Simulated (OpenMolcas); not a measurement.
How basis sets differ on CH5BO (SMILES BCO)

The species is CH5BO (8 atoms), meant as a singlet with charge 0. SMILES: `BCO`. The coordinates come from a GFN2-xTB relaxation. This is one conformer, not always the lowest.

```xyz
8

B    -0.6297    0.4930   -0.6915
C     0.3757    0.1198    0.4442
O     0.8990   -1.2018    0.4957
H    -1.0518   -0.3221   -1.4159
H    -0.9835    1.6019   -0.7744
H    -0.1290    0.3326    1.4067
H     1.2513    0.7798    0.4461
H     0.2681   -1.8033    0.0891
```

Each level gives the dipole moment (D). The values are calculated.

```json
{"level": "HF/STO-3G", "kind": "Hartree–Fock", "program": "OpenMolcas", "value (D)": "1.36", "CPU time": "1.5 s"}
{"level": "HF/3-21G", "kind": "Hartree–Fock", "program": "OpenMolcas", "value (D)": "1.91", "CPU time": "1.7 s"}
{"level": "HF/def2-SVP", "kind": "Hartree–Fock", "program": "OpenMolcas", "value (D)": "1.67", "CPU time": "3.4 s"}
{"level": "HF/aug-cc-pVDZ", "kind": "Hartree–Fock", "program": "OpenMolcas", "value (D)": "1.59", "CPU time": "14 s"}
{"level": "HF/def2-TZVP", "kind": "Hartree–Fock", "program": "OpenMolcas", "value (D)": "1.60", "CPU time": "20 s"}
```

The values span 1.36 to 1.91 D. Sets without polarisation functions give poor dipoles. Without the sets that lack polarisation functions the rows with a basis span only 1.59 to 1.67 D. CPU times are rough (shared hosts): they show what a rung costs within a factor of a few.

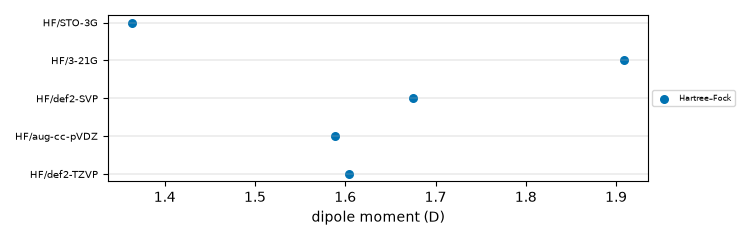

The values of the table, level by level.

Hardware used for the timed runs behind this: one thread of Arm Neoverse V2. The machines were shared with other jobs.
